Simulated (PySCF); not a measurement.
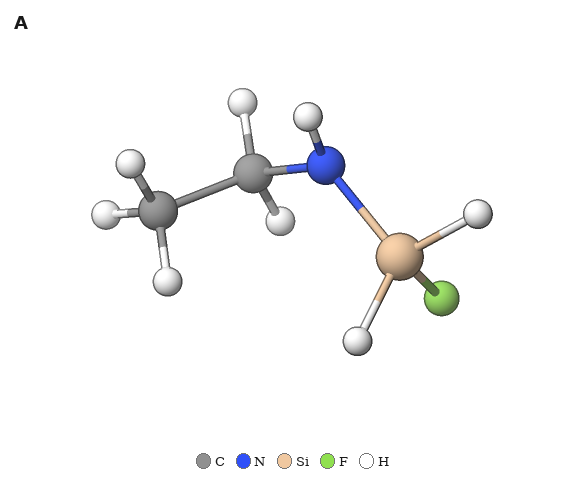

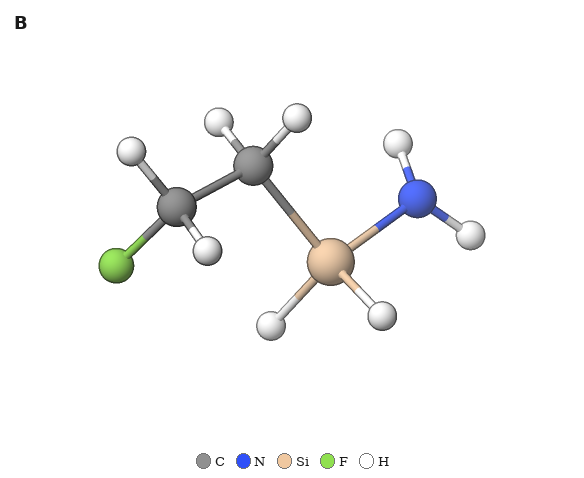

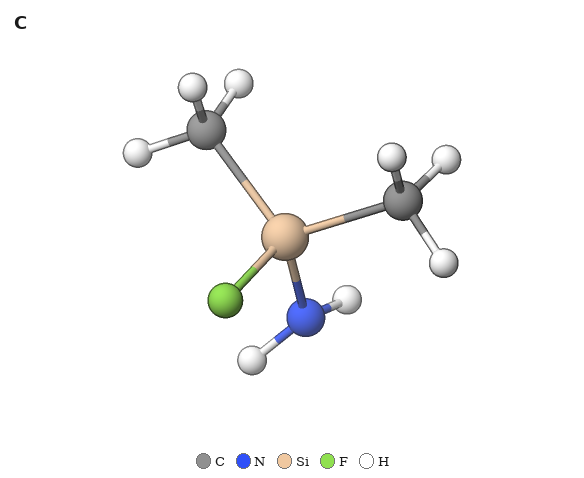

3 stationary structures of one formula. Geometries: GFN2-xTB. Electronic energies: PBE0/def2-SVPD (PySCF 2.14.0), without zero-point energy. No frequency run is at hand to confirm each as a minimum. Each is one conformer, not always the lowest.

Question: Are they conformers, stereoisomers or constitutional isomers?

Answer: They are constitutional isomers of C2H8FNSi: A `CCN[SiH2]F`, B `N[SiH2]CCF`, C `C[Si](C)(N)F`.

Question: Which structure is the most stable?

Answer: C is lowest; A lies 124.5 kJ/mol above it, B lies 258.0 kJ/mol above it.

The geometry is semi-empirical. Around Si such bond lengths and angles can be off by a tenth of an ångström or more and by several degrees, and values that hang on the shape move with them.

Run times: 3 timed runs behind this (TDDFT PBE0/def2-SVPD; inputs of 13 atoms) took 18 s of wall time each, on one thread of Arm Neoverse V2. The hosts were shared with other jobs.
